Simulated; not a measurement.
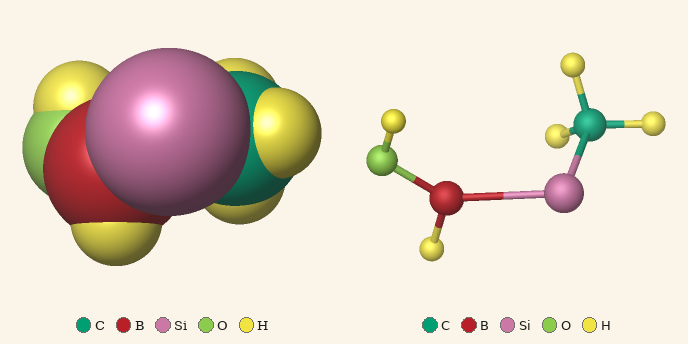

The same structure drawn twice, from different directions.

The computed structure is the end point of a PBE0-D4/def2-TZVP optimisation. No frequency run is at hand to confirm it as a minimum.

Describe the molecule.

The molecule is CH₅BOSi. The point group is C1. Coordination: 1 C tetrahedral; 1 B trigonal planar; 1 Si bent; 1 O bent.

More results for the same structure follow; atom numbers are the same in all pictures, views and colours differ.

## Electronic properties

No frequency run is at hand to confirm it as a minimum. Method: RKS PBE0-D4/def2-TZVPP.

What does the calculation give?

- HOMO energy (Kohn–Sham orbital): −5.82 eV
- LUMO energy (Kohn–Sham orbital): −2.52 eV
- HOMO–LUMO gap: 3.30 eV
- dispersion correction: −13.3 kJ/mol

## Dipole moment

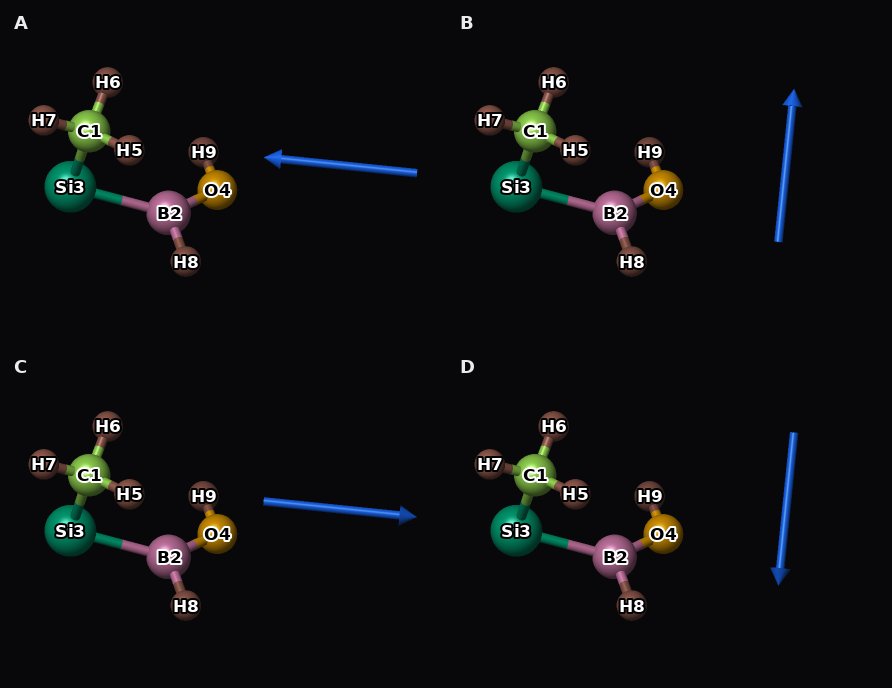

The same molecule four times, each with an arrow. No frequency run is at hand to confirm it as a minimum. Level of theory: RKS PBE0-D4/def2-TZVP.

Which arrow points along the dipole moment, from the negative to the positive end?

Answer. B. The dipole moment is 1.86 D; it points from the side of H8 to the side of H6 (the outermost atoms at the two ends).

## Charges

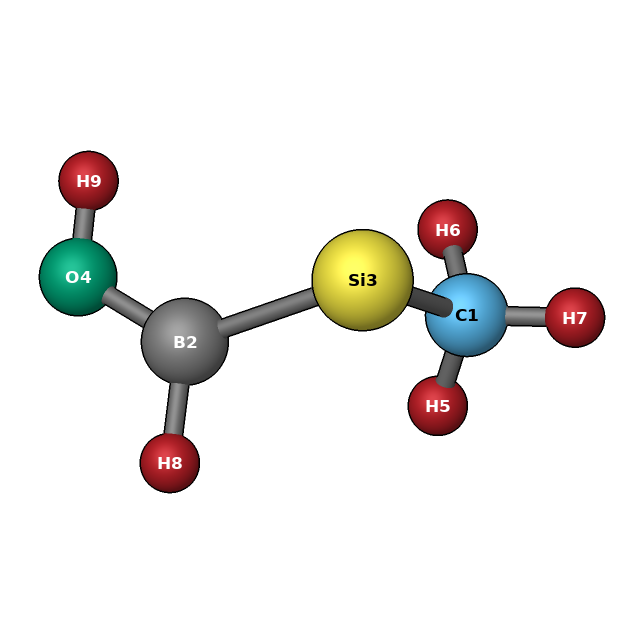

The questions are on Mulliken charges. No frequency run is at hand to confirm it as a minimum. Properties computed with RKS PBE0-D4/def2-TZVP.

Which atom carries the highest charge (most positive or least negative)?

Answer. H9 (0.33 e).

And the lowest?

Answer. C1 (−0.50 e).

Give the Mulliken charges atom by atom.

| atom | value (e) |
| --- | --- |
| C1 | −0.50 |
| B2 | 0.04 |
| Si3 | 0.07 |
| O4 | −0.37 |
| H5 | 0.15 |
| H6 | 0.13 |
| H7 | 0.15 |
| H8 | 0.01 |
| H9 | 0.33 |

Mulliken values depend strongly on the basis set and can even reverse the polarity of a bond.

Wall times with 9 atoms in the input: PBE0-D4/def2-TZVPP, 2.1 s; PBE0-D4/def2-TZVP, 60 s. They ran on 2 threads of Intel Xeon Platinum 8488C. Launch command: `dft run in.yaml --threads 2 --pin off --events-out ev --progress --plain --max-ram 4352MiB`. The times give a sense of scale, and aren't a controlled comparison. The hosts were shared with other jobs. The program was a development build.
